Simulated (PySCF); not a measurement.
Geometry relaxation, with input and output: GePH5

- system: GePH5, SMILES [PH2][GeH3]
- method: PBE0-D3(BJ)/def2-SVP geometry optimisation, gas phase (PySCF 2.14.0)

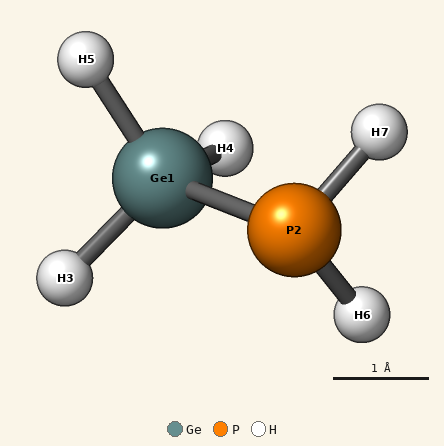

*The starting structure (ball-and-stick view, seen at a tilt; atoms are numbered from 1 in the order of the input). Sticks mark near contacts.*

Bond lengths as drawn: Ge–H 1.50 to 1.53 Å, Ge–P 2.26 Å and H–P 1.38 to 1.39 Å.

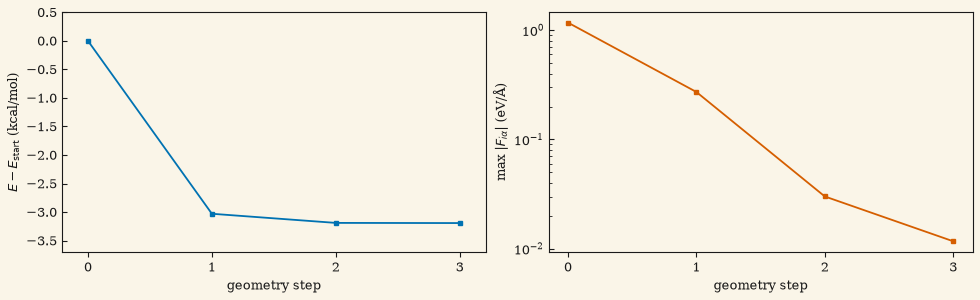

*Progress of the relaxation, step by step (steps are counted from 0).*

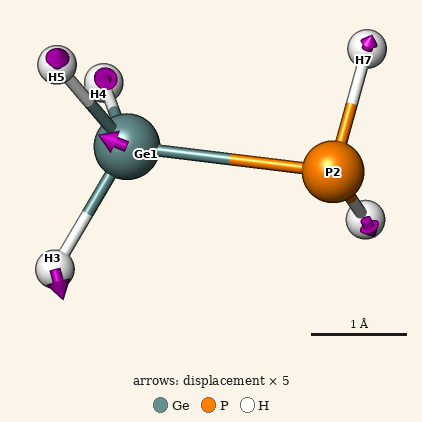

*The starting structure with the displacements as pink arrows, magnified 5 times (ball-and-stick view, seen at a tilt). The two geometries are laid on each other by the best rigid fit.*

Over 3 geometry steps the energy falls by 3.19 kcal/mol. Largest force component: 1.2 eV/Å at the start, 0.012 eV/Å at the end. The largest move after the best rigid fit is that of H3, 0.069 Å. Largest moves by element: H 0.069 Å, Ge 0.066 Å, P 0.014 Å. Distances before and after: Ge1–P2 2.262 → 2.327 Å, P2–H6 1.381 → 1.429 Å, Ge1–H3 1.496 → 1.539 Å, P2–H7 1.391 → 1.429 Å. Among the angles that change: P2–Ge1–H3 112.9° → 108.2°, H3–Ge1–H5 104.6° → 108.9°, P2–Ge1–H4 115.9° → 113.0°. (Atoms are counted from 1 in the order of the input.)

The input and output of the run follow.

### Input
```
{"job": {"xc": "PBE0", "basis": "def2-SVP", "d3": "d3bj", "grid": 2, "kind": "geom", "shake": 0.01}, "charge": 0, "multiplicity": 1}
Ge    -0.776009    -0.030587     0.040073
P      1.385630     0.309886     0.613319
H     -1.509022    -0.893578     1.018024
H     -1.007925    -0.616097    -1.317693
H     -1.549456     1.285652     0.034748
H      1.761584    -0.954819     0.204850
H      1.725816     0.865540    -0.616169
```

The first line tells a small driver script what to run in PySCF; the rest is the geometry in Å.

Run as:
```bash
OMP_NUM_THREADS=1 python <driver script> task.json out
```

### What the program printed
```
step   0  E = -2420.58517652  max force = 0.022838
step   1  E = -2420.59000453  max force = 0.005293
step   2  E = -2420.59025981  max force = 0.000586
step   3  E = -2420.59026435  max force = 0.000228
optimisation converged
```

### Trajectory as extended XYZ (Å, eV, eV/Å), 4 frames, from step=0 to step=3
```
7
Properties=species:S:1:pos:R:3:forces:R:3 step=0 energy=-65867.47763
Ge   -0.7760   -0.0306    0.0401   -0.6343   0.5669  -0.1255
P     1.3856    0.3099    0.6133    0.1773   0.6651   1.1744
H    -1.5090   -0.8936    1.0180   -0.1778  -0.5571   0.6595
H    -1.0079   -0.6161   -1.3177    0.0706  -0.4064  -0.8019
H    -1.5495    1.2856    0.0348    0.0292   0.3661   0.0576
H     1.7616   -0.9548    0.2049    0.3635  -1.0548  -0.2322
H     1.7258    0.8655   -0.6162    0.1716   0.4201  -0.7319
7
Properties=species:S:1:pos:R:3:forces:R:3 step=1 energy=-65867.60901
Ge   -0.8574   -0.0272    0.0107   -0.2722  -0.1218  -0.0653
P     1.3622    0.2828    0.6187    0.1417  -0.0669  -0.2115
H    -1.5243   -0.9536    1.0658    0.1063   0.1478  -0.1721
H    -1.0126   -0.6667   -1.3991    0.0124   0.1040   0.2251
H    -1.5748    1.3469    0.0281    0.1014  -0.1598  -0.0011
H     1.7544   -1.0375    0.2034   -0.0570   0.1696   0.0550
H     1.7134    0.8695   -0.6470   -0.0326  -0.0730   0.1698
7
Properties=species:S:1:pos:R:3:forces:R:3 step=2 energy=-65867.61596
Ge   -0.8605   -0.0312    0.0085   -0.0301  -0.0280  -0.0085
P     1.3626    0.2836    0.6152    0.0162  -0.0113  -0.0265
H    -1.5207   -0.9467    1.0552    0.0096  -0.0009   0.0024
H    -1.0210   -0.6635   -1.3873    0.0042   0.0015   0.0018
H    -1.5671    1.3346    0.0275    0.0013   0.0240   0.0019
H     1.7516   -1.0297    0.2033   -0.0001   0.0170   0.0121
H     1.7160    0.8671   -0.6418   -0.0012  -0.0024   0.0168
7
Properties=species:S:1:pos:R:3:forces:R:3 step=3 energy=-65867.61608
Ge   -0.8624   -0.0324    0.0077   -0.0117  -0.0013  -0.0026
P     1.3618    0.2835    0.6139   -0.0006   0.0003  -0.0023
H    -1.5197   -0.9477    1.0558    0.0030  -0.0020   0.0034
H    -1.0229   -0.6641   -1.3880    0.0002  -0.0003  -0.0023
H    -1.5660    1.3363    0.0279    0.0054   0.0016   0.0009
H     1.7536   -1.0288    0.2047    0.0024  -0.0003   0.0030
H     1.7164    0.8673   -0.6415    0.0013   0.0018   0.0000
```

### Results in brief

| quantity | value |
| --- | --- |
| outcome | converged |
| total energy | −2420.590264 hartree |
| dipole moment | 0.85 D |
| point group | Cs |
| hardware | 1 CPU thread, shared host |
| wall time | 15 s |
| peak memory | 0.37 GiB |

Hardware: one thread of Arm Neoverse N1. The machine was shared with other jobs.
